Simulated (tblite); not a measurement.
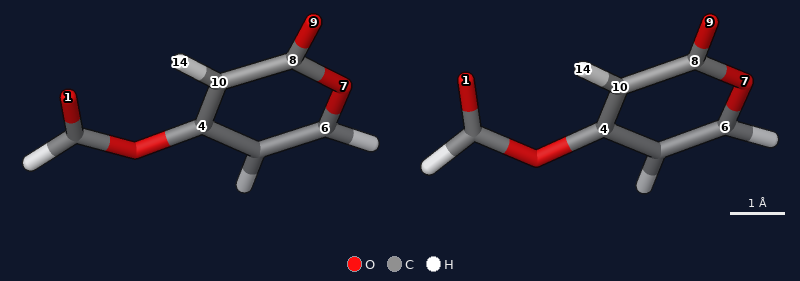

Two geometries of C6H4O4, drawn at one scale. One is the start of a relaxation, the other its converged end. Style: stick. Shown from a free direction.

These are results of tblite 0.8.0, GFN2-xTB geometry optimisation, gas phase, not measurements. 

Q: Which geometry has the lower energy?

A: The left one is the relaxed one. Over 66 geometry steps the energy falls by 0.253 eV. An O atom moves most after the best rigid fit: 0.42 Å. Largest moves by element: O 0.42 Å, H 0.18 Å, C 0.10 Å. Near-neighbour distances that change, for instance: C–O 1.406 → 1.327 Å, C–O 1.384 → 1.335 Å, C–C 1.487 → 1.450 Å, C–O 1.406 → 1.378 Å. Bond angles that change, for instance: O–C–C 120.4° → 125.9°, O–C–O 122.2° → 117.8°, C–O–C 121.8° → 124.5°.

The GFN2-xTB geometry optimisation behind this (14 atoms in its input) took 1.1 s of wall time on one thread of Intel Xeon at 2.5 GHz, with a peak memory of 0.18 GiB. The host was shared with other jobs, which can slow a run.
